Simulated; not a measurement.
# Simulated STM of Co(0001)-(2x1)-As, fcc site, part 2 of 3

What would an STM show on Co(0001)-(2x1)-As, fcc site at several biases?

Plane-wave DFT, LDA, built-in PAW (the session's first sound run).

So far, work function, upper face (eV): step 2 (relaxation) 4.86.

## Step 3: Images and spectra

This step: plane-wave DFT, LDA, built-in PAW; Tersoff-Hamann images.

In the Tersoff-Hamann model the current follows the density of the states between the Fermi level and the bias, at the tip's place. That density is a faint tail, so the mesh is dense, empty bands are added and converged tightly, and narrow windows give the spectrum.

input.yaml reads:

```yaml
crystal:
  lattice:
    - [5.02, 0.0, 0.0]
    - [1.255, 2.1737237635, 0.0]
    - [0.0, 0.0, 25.1421596211]
  atoms:
    - { symbol: Co, position: [0.33333333, 0.66666667, 0.3380775609], spin: 1.7 }
    - { symbol: Co, position: [0.83333333, 0.66666667, 0.3380775609], spin: 1.7 }
    - { symbol: Co, position: [0.0, 0.0, 0.4190415684], spin: 1.7 }
    - { symbol: Co, position: [0.5, 0.0, 0.4190415684], spin: 1.7 }
    - { symbol: Co, position: [0.3340500076, 0.6661983875, 0.496218401], spin: 1.7 }
    - { symbol: Co, position: [0.8333878383, 0.6667731855, 0.4942974747], spin: 1.7 }
    - { symbol: Co, position: [-0.0109106336, 0.0110222041, 0.5703907933], spin: 1.7 }
    - { symbol: Co, position: [0.5037678213, -0.0035689449, 0.571395827], spin: 1.7 }
    - { symbol: As, position: [0.1715351163, 0.328490628, 0.642600035] }
magnetization:
  spin_polarized: true
kpoints:
  mp_grid: { grid: [18, 30, 1] }
hamiltonian:
  xc: lda
scf:
  occupations: { method: fermi_dirac, width: 0.05 }
  convergence: { dr2_threshold: 1.0e-09 }
  n_extra_bands: 20
efield:
  axis: 3
  dipole_correction: true
  ramp_position: 0.97
  ramp_width: 0.06
output:
  band_densities:
    - { e_range: [-0.05, 0] }
    - { e_range: [-0.4, 0] }
    - { e_range: [-1.2, 0] }
    - { e_range: [0, 0.05] }
    - { e_range: [0, 0.4] }
    - { e_range: [0, 1.2] }
    - { e_range: [-2.0, -1.8] }
    - { e_range: [-1.8, -1.6] }
    - { e_range: [-1.6, -1.4] }
    - { e_range: [-1.4, -1.2] }
    - { e_range: [-1.2, -1.0] }
    - { e_range: [-1.0, -0.8] }
    - { e_range: [-0.8, -0.6] }
    - { e_range: [-0.6, -0.4] }
    - { e_range: [-0.4, -0.2] }
    - { e_range: [-0.2, 0.0] }
    - { e_range: [0.0, 0.2] }
    - { e_range: [0.2, 0.4] }
    - { e_range: [0.4, 0.6] }
    - { e_range: [0.6, 0.8] }
    - { e_range: [0.8, 1.0] }
    - { e_range: [1.0, 1.2] }
    - { e_range: [1.2, 1.4] }
    - { e_range: [1.4, 1.6] }
    - { e_range: [1.6, 1.8] }
    - { e_range: [1.8, 2.0] }
  band_residual_tolerance: 0.0001
  dos: { projected: true, e_range: [-5, 4] }
  write_potential: true
  write_density: true
  volumetric_format: npy
```

Command:

```console
$ dft run input.yaml --threads 4 --pin off --max-ram 12288MiB --backend cpu --events-out ev --progress --plain --runs-dir out
```

Numbers of over 12 decimals in the logs are rounded to 6 here.

The log of the run:

```text
Warning: the band count 96 (scf.n_extra_bands) hosts the net moment |M| = 13.6000 μB (N_el = 151) but caps the reachable moment at 2·n_bands − N_el = 41.0000 μB, below the 99 bands that the automatic rule leaves for it — a moment growing past the seed, or the majority channel's smearing tail, pins there with fewer empty majority states than that count leaves; raise or omit scf.n_extra_bands unless the cap is intended
[...]
Crystal: 9 atoms, lattice volume = 274.354 Å³
Basis set: ecut = 420 eV, 5391 PW (Γ)
Bands: 96, of which v1, the nominal top of the filled ones, is band 76 counted from 1 (75 counted from 0)
Symmetry: 1 space group operations
k-points: 272 of 540 (time reversal used)
[...]
Starting moments: Σ|m| = 13.6 μB on 8 of 9 sites
[...]
SCF iter   1: F=—  HF=-45269.119545 eV  |F-HF|=—  |Δ(HF+E_count)|=         —  Δρ=4.69e-2 (↑3.03e-2 ↓4.69e-2)  dr2=2.02e1  dr2_m=1.38e0  M=12.591 μB ∫|m|=13.059 μB  β_m=1.00  ethr=3.10e-3  p=0.000 e·Å  D=1.48e-6 V/Å  ΔV_dip=-0.00 eV  dr2_dipole=1.09e0  V_vac-E_F(+/−)=7.62/7.62 eV  ⟨swp⟩=10.6  Hψ=272117  notcnv=0  defer=1041
[...]
SCF iter  18: F=-45272.866109 eV  HF=-45272.866109 eV  |F-HF|=2.62e-10  |Δ(HF+E_count)|=   1.68e-8  Δρ=6.33e-8 (↑2.92e-8 ↓6.33e-8)  dr2=3.26e-11  dr2_m=1.56e-12  M=11.933 μB ∫|m|=12.869 μB  ethr=1.00e-12  p=0.029 e·Å  D=1.89e-2 V/Å  ΔV_dip=-0.47 eV  dr2_dipole=3.02e-12  V_vac-E_F(+/−)=4.87/5.35 eV  ⟨swp⟩=4.9  Hψ=137010  notcnv=0
SCF 1 converged in 18 iterations: F = -45272.866109 eV  dr2 = 3.26e-11
[...]
NSCF: frozen V_eff on 3 k-points
efield: sawtooth ramp at fractional position 0.9700 (kept from the solve that this one continues, or follows in the run), width 0.0600; the density the first Hamiltonian is built on has a dipole p = 0.029 e·Å; the dipole correction subtracts the counter field D = 1.89e-2 V/Å, which shifts the + side's vacuum level by -0.47 eV against the − side's; the planar-averaged density in the ramp window peaks in size at 1.1e-5 e/Å³
SCF converged after 18 iterations
Magnetization: 11.9329 μB (81.4664 up, 69.5336 down)
Absolute magnetization: 12.8727 μB (∫|ρ↑−ρ↓|, with the PAW one-centre terms)
[...]
Per-site moments (μB) at R_I (Å): [(1.772620, 1.030734), (1.766482, 1.030734), (1.646760, 0.982989), (1.656470, 0.983166), (1.603268, 0.984112), (1.510411, 0.982989), (1.088180, 0.967366), (1.271132, 0.948849), (-0.030591, 0.948849)]
Free energy (F): -45272.866109 eV
[...]
Internal energy: -45272.783768 eV  (E = F + TS)
E sigma→0 (E₀):  -45272.824938 eV
Entropy (-TS):   -0.082341 eV (-9.149 meV/atom)
Fermi energy:    3.490363 eV
Dipole field:    D = 0.018852 V/Å  (p = 0.028583 e·Å, saw-weighted, corrected)
Work function:   Φ+ = 4.8722 eV   Φ− = 5.3461 eV
[...]
--- Band table (eV; the first three rows and the last of 544) ---
  k-point 0 ↑: bands = [... 72 lower, 2.5247, 2.6133, 2.6336, 2.8139, 2.8359, 2.8465, 2.9037, 2.9996, ... 16 higher]
  k-point 1 ↑: bands = [... 72 lower, 2.4505, 2.5989, 2.6339, 2.8034, 2.8292, 2.8578, 2.8799, 2.9247, ... 16 higher]
  k-point 2 ↑: bands = [... 72 lower, 2.3752, 2.5126, 2.6110, 2.6703, 2.7436, 2.8409, 2.8540, 2.9571, ... 16 higher]
  k-point 271 ↓: bands = [... 72 lower, 4.0632, 4.2979, 4.3209, 4.4339, 4.5687, 4.6836, 4.7128, 5.5083, ... 16 higher]
--- Band densities, each state counted as filled ---
  window                                       electrons  max residual (eV)  cut levels
  e_range: [-0.05, 0]                0.112963 + 0.464815             3.8e-6           0
  e_range: [-0.4, 0]                 1.122222 + 2.900000             3.8e-6           0
  e_range: [-1.2, 0]                9.753704 + 11.125926             3.8e-6           0
  e_range: [0, 0.05]                 0.085185 + 0.440741             4.0e-6           0
  e_range: [0, 0.4]                  0.727778 + 2.781481             9.4e-6           0
  e_range: [0, 1.2]                 2.124074 + 11.344444             5.0e-5           0
  e_range: [-2, -1.8]                1.988889 + 0.888889             3.0e-6           0
  e_range: [-1.8, -1.6]              1.607407 + 1.372222             3.0e-6           0
  e_range: [-1.6, -1.4]              2.007407 + 1.807407             3.0e-6           0
  e_range: [-1.4, -1.2]              1.788889 + 1.842593             2.9e-6           0
  e_range: [-1.2, -1]                1.566667 + 1.950000             2.9e-6           0
  e_range: [-1, -0.8]                2.183333 + 2.788889             3.0e-6           0
  e_range: [-0.8, -0.6]              2.685185 + 1.616667             2.9e-6           0
  e_range: [-0.6, -0.4]              2.196296 + 1.870370             3.0e-6           0
  e_range: [-0.4, -0.2]              0.624074 + 1.311111             3.0e-6           0
  e_range: [-0.2, 0]                 0.498148 + 1.588889             3.8e-6           0
  e_range: [0, 0.2]                  0.348148 + 1.435185             9.4e-6           0
  e_range: [0.2, 0.4]                0.379630 + 1.346296             9.2e-6           0
  e_range: [0.4, 0.6]                0.368519 + 1.461111             5.0e-5           0
  e_range: [0.6, 0.8]                0.359259 + 2.077778             4.9e-5           0
  e_range: [0.8, 1]                  0.346296 + 2.335185             4.9e-5           0
  e_range: [1, 1.2]                  0.322222 + 2.688889             4.5e-5           0
  e_range: [1.2, 1.4]                0.283333 + 1.037037             4.9e-5           0
  e_range: [1.4, 1.6]                0.359259 + 0.525926             3.7e-5           0
  e_range: [1.6, 1.8]                0.251852 + 0.546296             4.4e-5           0
  e_range: [1.8, 2]                  0.231481 + 0.392593             3.1e-5           0
```

It took 24 min on 4 threads of Arm Neoverse V1, shared host; peak memory 12 GiB.

Numbers from this step:

```yaml
energy_at_zero_smearing: -45272.8249 eV
total_moment: 11.93 μB
work_function_upper_face: 4.872 eV
work_function_lower_face: 5.346 eV
dipole_along_the_normal: 0.02858 e·Å
decay_constant_at_minus_0p05_v: 1.217 Å⁻¹
decay_constant_at_minus_0p4_v: 1.276 Å⁻¹
decay_constant_at_minus_1p2_v: 1.304 Å⁻¹
decay_constant_at_plus_0p05_v: 1.232 Å⁻¹
decay_constant_at_plus_0p4_v: 1.220 Å⁻¹
decay_constant_at_plus_1p2_v: 1.171 Å⁻¹
step_between_the_vacuum_levels: -0.4740 eV
```

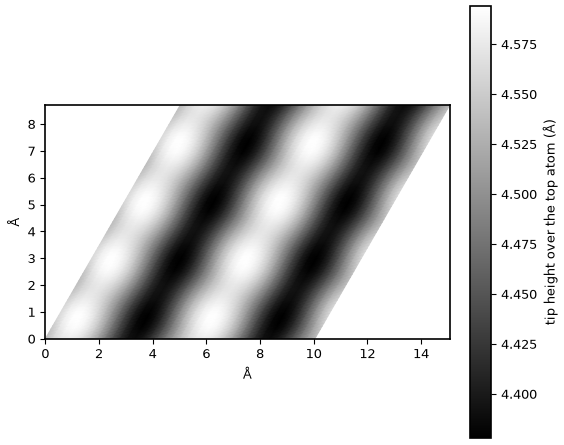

Tip height over the top atom over a1 and a2. Constant current at the density 1.190e-07 e/Å^3, sample bias +0.05 V. The cell is repeated, with its origin at the lower left corner.

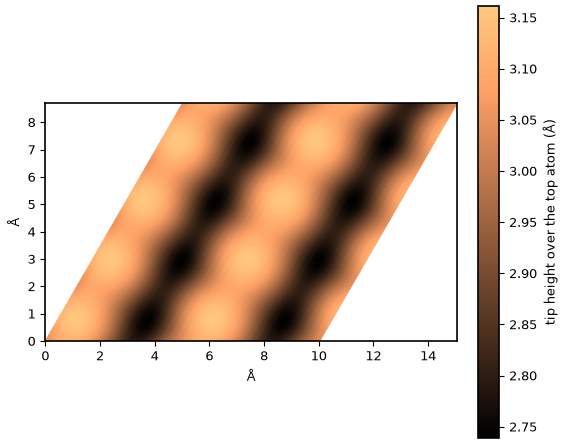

Tip height over the top atom over a1 and a2. Constant current at the density 1.569e-04 e/Å^3, sample bias +1.2 V. The cell is repeated, with its origin at the lower left corner.

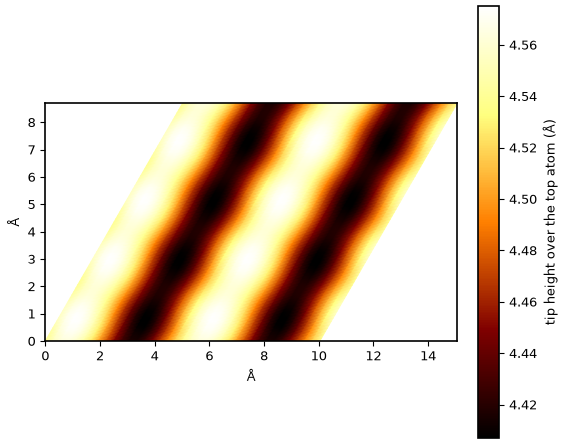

Tip height over the top atom over a1 and a2. Constant current at the density 4.659e-06 e/Å^3, sample bias +1.2 V. The cell is repeated, with its origin at the lower left corner.

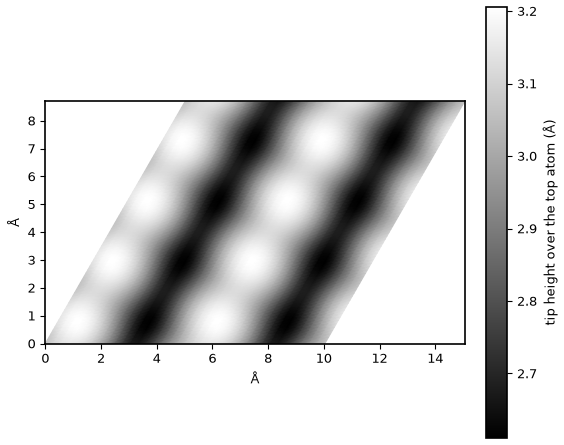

Tip height over the top atom over a1 and a2. Constant current at the density 9.443e-05 e/Å^3, sample bias -1.2 V, tip polarisation 0.4 along the up spin. The cell is repeated, with its origin at the lower left corner.

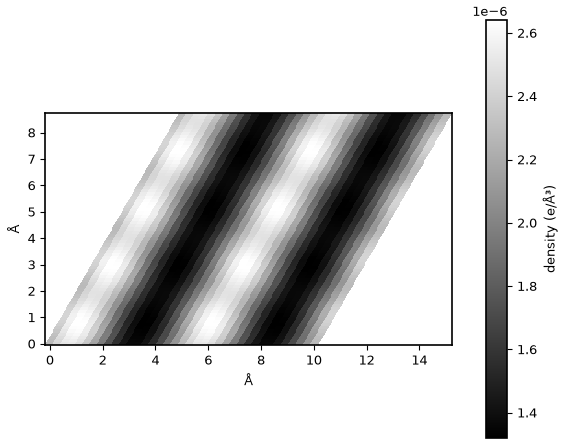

Density over a1 and a2. Constant height 4.5 Å over the top atom, sample bias -1.2 V. The cell is repeated, with its origin at the lower left corner.

Local density of states 4 A over the top atom against energy, zero at the Fermi level; values in e/(Å³ eV):

```tsv
energy (eV)	mean over the cell	over As (atom 9)	over Co (atom 7)
-1.90	2.5e-6	3.9e-6	2.1e-6
-1.70	3.6e-6	6.2e-6	3.7e-6
-1.50	4.8e-6	7.8e-6	5.6e-6
-1.30	5.9e-6	9.1e-6	6.8e-6
-1.10	2.9e-6	4.7e-6	3.0e-6
-0.90	4.5e-6	6.7e-6	5.0e-6
-0.70	4.0e-6	5.7e-6	4.5e-6
-0.50	5.9e-6	9.1e-6	7.6e-6
-0.30	8.0e-6	1.1e-5	1.0e-5
-0.10	1.0e-5	1.5e-5	1.3e-5
-0.03	1.2e-5	1.6e-5	1.5e-5
0.03	8.2e-6	1.1e-5	9.1e-6
0.10	7.3e-6	9.6e-6	8.0e-6
0.30	8.2e-6	1.1e-5	9.2e-6
0.50	1.2e-5	1.6e-5	1.4e-5
0.70	1.1e-5	1.3e-5	1.2e-5
0.90	1.7e-5	2.2e-5	1.9e-5
1.10	1.9e-5	2.4e-5	2.1e-5
1.30	2.0e-5	2.5e-5	2.3e-5
1.50	2.9e-5	3.7e-5	3.3e-5
1.70	2.6e-5	3.2e-5	2.9e-5
1.90	2.5e-5	3.2e-5	2.8e-5
```

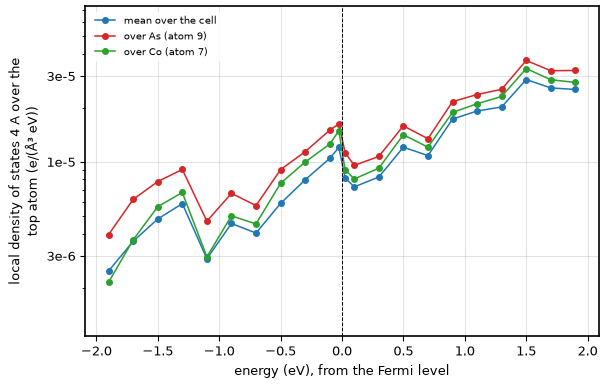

Local density of states 4 A over the top atom against energy.

Spin polarisation of the vacuum states at 4 A against energy, zero at the Fermi level:

```tsv
energy (eV)	mean over the cell	over As (atom 9)	over Co (atom 7)
-1.90	0.387	0.331	0.459
-1.70	0.223	0.128	0.383
-1.50	0.187	0.196	0.297
-1.30	-0.0711	-0.0394	0.0180
-1.10	-0.116	0.0236	0.0227
-0.90	-0.0694	-0.0361	-0.0154
-0.70	-0.116	-0.136	-0.125
-0.50	-0.223	-0.301	-0.256
-0.30	0.00543	-0.0710	-0.0750
-0.10	-0.0436	-0.124	-0.117
-0.03	0.0542	-0.0488	-0.0232
0.03	0.157	0.0515	0.0468
0.10	0.422	0.302	0.327
0.30	0.656	0.597	0.646
0.50	0.155	0.163	0.142
0.70	0.310	0.363	0.311
0.90	0.0263	0.115	0.0170
1.10	-0.271	-0.219	-0.270
1.30	-0.198	-0.0771	-0.120
1.50	0.0697	0.0757	0.0689
1.70	-0.195	-0.165	-0.190
1.90	0.00964	-0.00405	0.0241
```

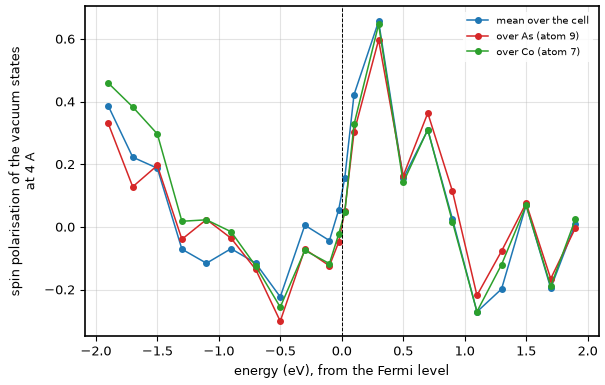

Spin polarisation of the vacuum states at 4 A against energy.

States from 0 to 1.2 eV. Table of planar mean of the window's density by height over the top atom:

```tsv
height over the top atom (Å)	planar mean of the window's density (e/Å³)
1.50	0.00505
1.75	0.00288
2.00	0.00162
2.25	9.1e-4
2.50	5.1e-4
2.75	2.8e-4
3.00	1.6e-4
3.25	8.7e-5
3.50	4.8e-5
3.75	2.7e-5
4.00	1.5e-5
4.25	8.4e-6
4.50	4.7e-6
4.75	2.6e-6
5.00	1.5e-6
5.25	8.2e-7
5.50	4.6e-7
5.75	2.6e-7
6.00	1.5e-7
6.25	8.3e-8
6.50	4.7e-8
6.75	2.7e-8
7.00	1.5e-8
```

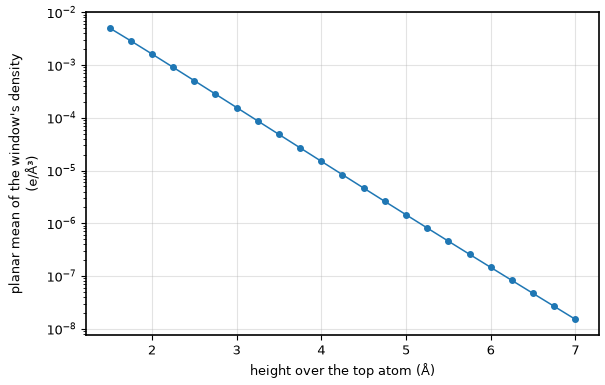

Planar mean of the window's density, plotted against height over the top atom.

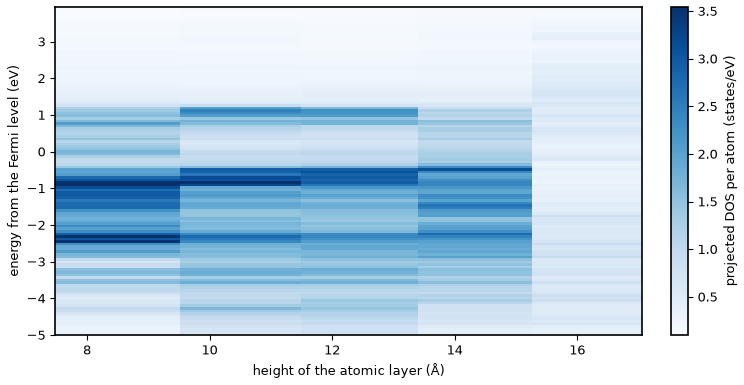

Projected DOS per atom over height of the atomic layer and energy from the Fermi level. Layers: Co2 Co2 Co2 Co2 As from below.

Site moment by atom:

```tsv
atom	site moment (μB)
Co1	1.77
Co2	1.77
Co3	1.65
Co4	1.66
Co5	1.60
Co6	1.51
Co7	1.09
Co8	1.27
As9	-0.03
```

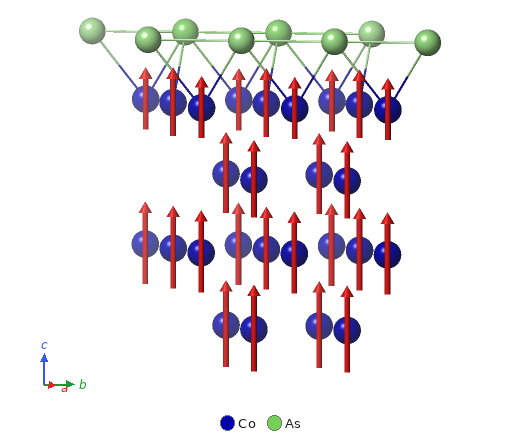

Site moment as arrows, the longest 1.77 μB. Up and down stand for the sign. Arrows give size and sign along the axis of quantisation, drawn up and down the page. 1×2×1 cells are drawn. Some periodic images of atoms are drawn too.

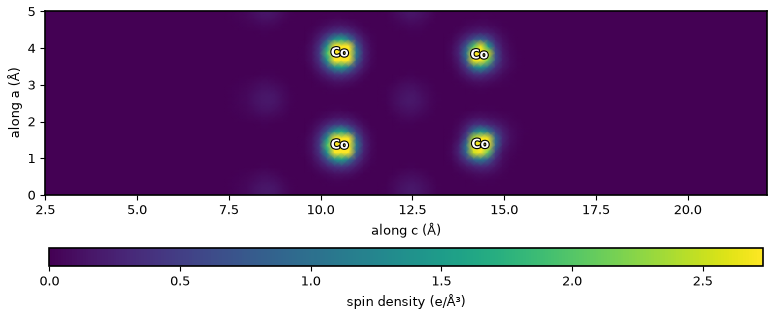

Spin density in the ca plane at fractional y = 0.000, with atoms of Co within 0.2 Å of it. The map starts off the cell's origin, so that atoms lie inside it. The far vacuum is left out of the map.

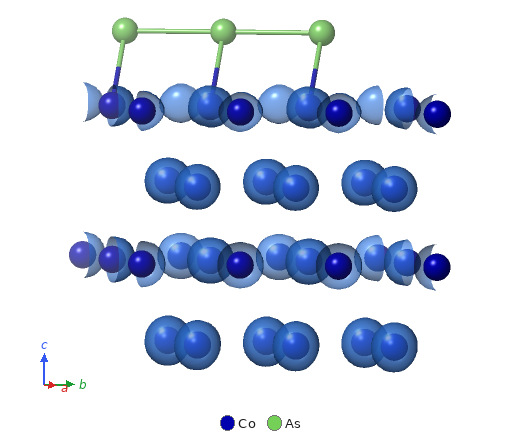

Surface of spin density = 0.44 e/Å³, which holds about 70 % of the integral of its size. 1×3×1 cells are drawn. Bonds to atoms that aren't drawn are left out.

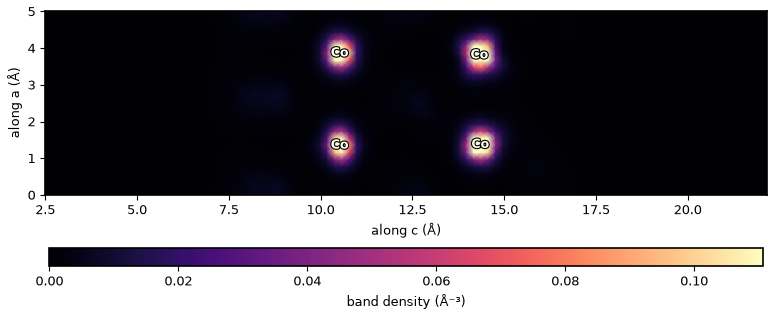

Band density in the ca plane at fractional y = 0.000, with atoms of Co within 0.2 Å of it. The map starts off the cell's origin, so that atoms lie inside it. The far vacuum is left out of the map.

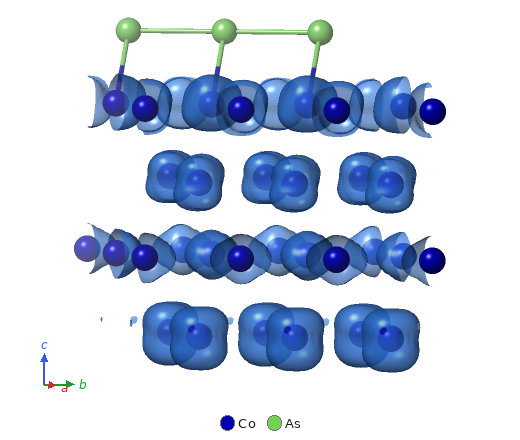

Surface of band density = 0.007 Å⁻³, which holds about 70 % of the integral of its size. 1×3×1 cells are drawn. Bonds to atoms that aren't drawn are left out.

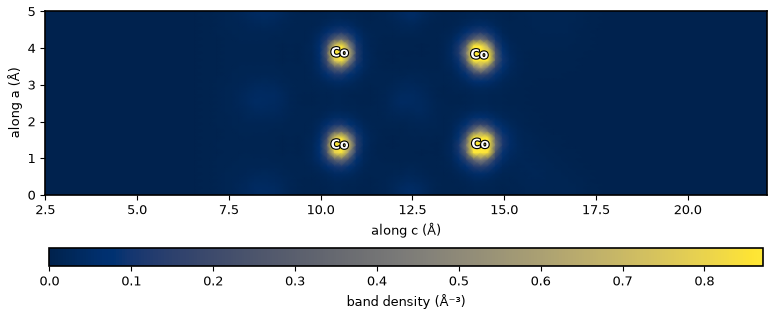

Band density in the ca plane at fractional y = 0.000, with atoms of Co within 0.2 Å of it. The map starts off the cell's origin, so that atoms lie inside it. The far vacuum is left out of the map.

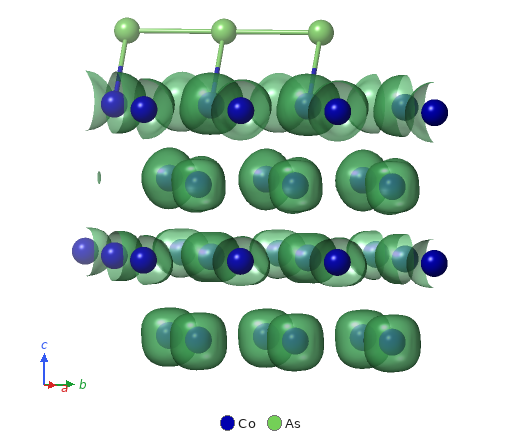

Surface of band density = 0.046 Å⁻³, which holds about 70 % of the integral of its size. 1×3×1 cells are drawn. Bonds to atoms that aren't drawn are left out.

By hand: a state at energy E under a flat barrier decays with κ = 0.512 √(barrier in eV) Å⁻¹. For the window at +0.05 V the mean barrier is 4.87 − (+0.03) = 4.85 eV, so κ = 1.13 Å⁻¹ for states at the zone centre; the fit gives 1.23 Å⁻¹. It is larger, as for states with momentum along the surface, which decay faster.

Over the biases and setpoints the corrugation runs from 0.17 to 0.63 Å.

[end of part 2 of 3]

[Logs are printed without paths, hosts, clocks, repeated set-up lines and the standing remarks that a program may print on its own settings, such as how far it seeks lower states.]

[Hosts, paths, dates, database ids (printed as entryN), source tags and the programs' standing remarks are cut or masked in the printed files.]
